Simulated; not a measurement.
# TaN/AlN/HfN: predicting the conductance of a thicker barrier

How it was computed: unnamed code, plane waves with PAW datasets, PBE. Interfaces are relaxed in a short slab (with D3(BJ) where the barrier is layered), set between ideal electrode layers that go on as semi-infinite leads, and the zero-bias conductance G at 300 K comes from T(E) on a typed mesh. The error is the largest of the program's estimates from energy step, mesh, the leads' potential steps and neutrality; its separate bound for narrow resonances between the energies solved isn't counted and can be far larger. The lower electrode is TaN (rock salt 111), the upper HfN (rock salt 111) and the barrier AlN (wurtzite 0001), on a net of side 3.128 Å; d is the distance between the electrodes' last planes.

The runs shown:

```
planes in the barrier  d (Å)  G (S/m²)  error (%)  lead step (meV)
                    4   7.60   2.30e13         22               23
                    8  12.62   4.13e11         27               23
                   12  17.64   1.21e10         34               23
```

Q: A further run has 16 planes, d = 22.66 Å. Fit G ∝ exp(−βd) to the rows shown and predict its conductance.

Working: Take y = ln G: 30.76, 26.75 and 23.22. The means are d = 12.62 Å and y = 26.91; Σ(Δd Δy) = −37.89 and Σ(Δd)² = 50.40, so the slope is −0.752 Å⁻¹ (β = 0.752 Å⁻¹). At d = 22.66 Å, y = 26.91 − 0.752 × 10.04 = 19.36, or G = 2.56e8 S/m².

What the calculation gave: The run gave 2.29e8 S/m², with an error estimate of 17 % and a lead step of 23 meV. The prediction is 1.12 times that, too high by 12 %. That lies within the runs' own error estimates, carried through the fit.

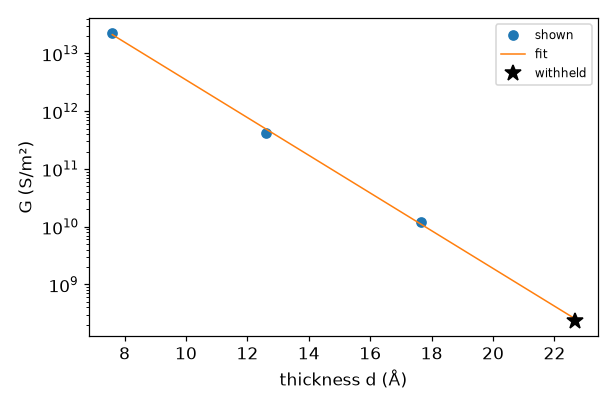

Fit and withheld run.

**Limits.** The interfaces are ideal, one cell wide, strained to a common net and relaxed from one registry with their symmetry kept. PBE's gaps are too small, so true decay constants are likely larger where the Fermi level lies deep in a gap. No spin-orbit coupling, phonons, disorder or image charges enter. The rows shown are chosen by tests on error estimates (under 100 to 120 %), lead steps (under 150 meV, though the program warns over 25), intact interfaces and, for fits, a steady trend in the rows shown; the data set holds 414 series of this kind, and not all pass.

Measured cost of this study's runs, whether or not they are used above (PBE, cutoff 420 eV), all on 4 threads of Arm Neoverse V1, shared host:

| run | formula | atoms | k-mesh | wall time |
| --- | --- | --- | --- | --- |
| cell relaxation | TaN | 6 | 12×12×4 | 8.4 s |
| cell relaxation | HfN | 6 | 12×12×4 | 23 s |
| relaxation of atoms | HfTaAl2N4 | 16 | 8×8×1 | 47 s |
| SCF and transmission | Hf4Ta4AlN8 | 34 | 12×12×1 | 4.4 min |
| SCF and transmission | Hf4Ta4Al2N9 | 38 | 12×12×1 | 4.9 min |
| SCF and transmission | Hf4Ta4Al3N10 | 42 | 12×12×1 | 5.8 min |
| SCF and transmission | Hf4Ta4Al4N11 | 46 | 12×12×1 | 6.7 min |

[Logs are printed without paths, hosts, clocks, repeated set-up lines and the standing remarks that a program may print on its own settings, such as how far it seeks lower states.]
